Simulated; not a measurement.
| atom | x (Å) | y (Å) | z (Å) |
| --- | --- | --- | --- |
| Ga | -1.0257 | 0.1916 | -0.5786 |
| C | 1.6862 | -0.7181 | 0.6789 |
| C | -1.2722 | -1.2906 | -1.5324 |
| H | 0.7648 | -1.2345 | 0.9592 |
| C | -0.8846 | 1.8143 | 0.4611 |
| H | 2.5186 | -1.4058 | 0.8253 |
| H | 1.6622 | -0.4328 | -0.3757 |
| H | 1.8261 | 0.1641 | 1.3025 |
| H | -0.5336 | -2.0824 | -1.5451 |
| H | -2.1369 | -1.4120 | -2.1734 |
| H | 0.0093 | 2.3753 | 0.1867 |
| H | -1.7579 | 2.4403 | 0.2635 |
| H | -0.8565 | 1.5904 | 1.5280 |

The product side of a reaction path; geometry: PBE0-D4/def2-TZVP.

Level of theory: RKS PBE0-D4/def2-TZVPP.

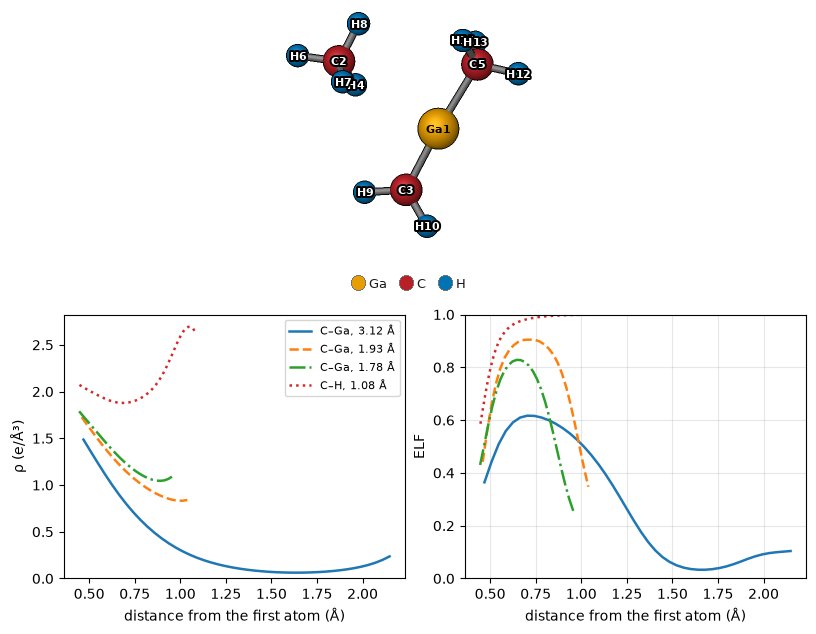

C2H5Ga···CH4. Total electron density and electron localisation function along straight lines between neighbouring atoms. The curves leave out the atomic cores. The structure is drawn too.

**Compare the contacts.**

C2···Ga1 (3.12 Å): the density falls to about 0.06 e/Å³ on the way; the ELF dips to about 0.05 between them.
C–Ga (1.93 Å): the density is about 0.84 e/Å³ at the midpoint; the ELF peaks at about 0.90 in the valence shell of C, 0.7 Å from its nucleus, and is about 0.60 at the midpoint.
C–Ga (1.78 Å): the density is about 1 e/Å³ at the midpoint; the ELF peaks at about 0.85 in the valence shell of C, 0.6 Å from its nucleus, and is about 0.40 at the midpoint.
C–H (1.08 Å): ρ is about 2 e/Å³ halfway; the ELF climbs to about 1 towards the hydrogen, as it does in any bond to H: an ordinary covalent bond to hydrogen.

Cost: the PBE0-D4/def2-TZVPP run behind this (13 atoms in its input) needed 2.5 s of wall time on 8 threads of Intel Xeon Platinum 8488C. Command: `dft run in.yaml --threads 8 --pin off --events-out ev --progress --plain --max-ram 19148MiB`. The host was shared, and the program was a development build.
